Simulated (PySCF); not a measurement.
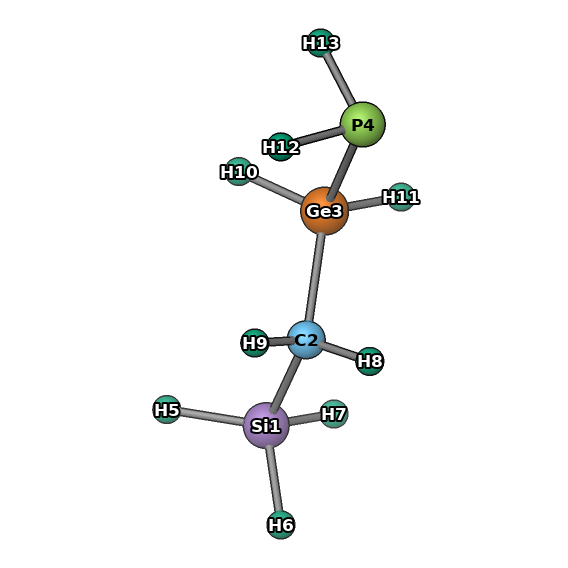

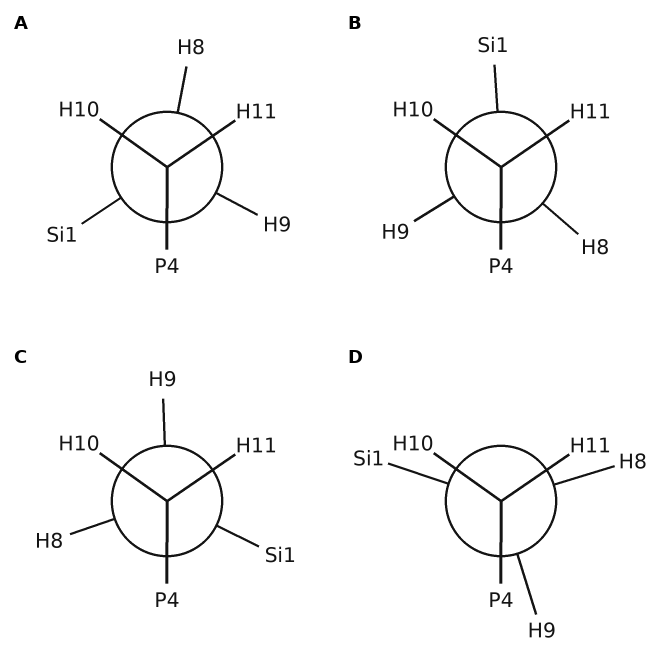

Distant atoms are faded towards the background colour. Bonds that would overlap in a projection are set slightly apart. Geometry: a frame of a GFN2-xTB molecular-dynamics simulation, not a minimum.

> Which Newman projection shows the view along Ge3–C2, with Ge3 in front?

B. The torsion angle P4–Ge3–C2–Si1 is 176°, antiperiplanar (anti).

Timing: the PBE0/pcSseg-1 NMR shielding run behind this (13 atoms in its input) needed 40 s of wall time on one thread (processor not recorded).
